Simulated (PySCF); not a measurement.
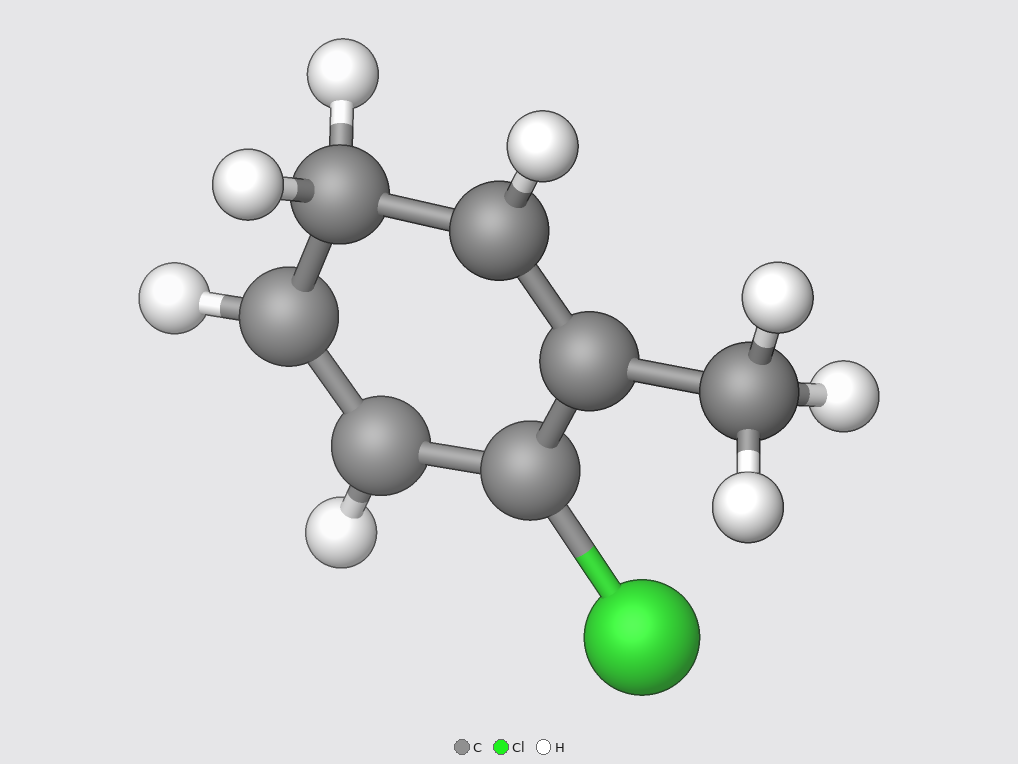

Charge 0, doublet. The computed structure is the end point of a GFN2-xTB optimisation. No frequency run is at hand to confirm it as a minimum. Method: UKS B3LYP, pcH-1 on C Cl H, non-relativistic (PySCF 2.14.0).

### Estimate the ⟨S²⟩ of the determinant.

0.783.

### Give the isotropic g value at this level.

2.00421.

The PySCF run behind this (16 atoms in its input) needed 1.8 min (wall time) on one thread of Arm Neoverse V2, with a peak memory of 0.96 GiB. The host was shared with other jobs, which can slow a run.
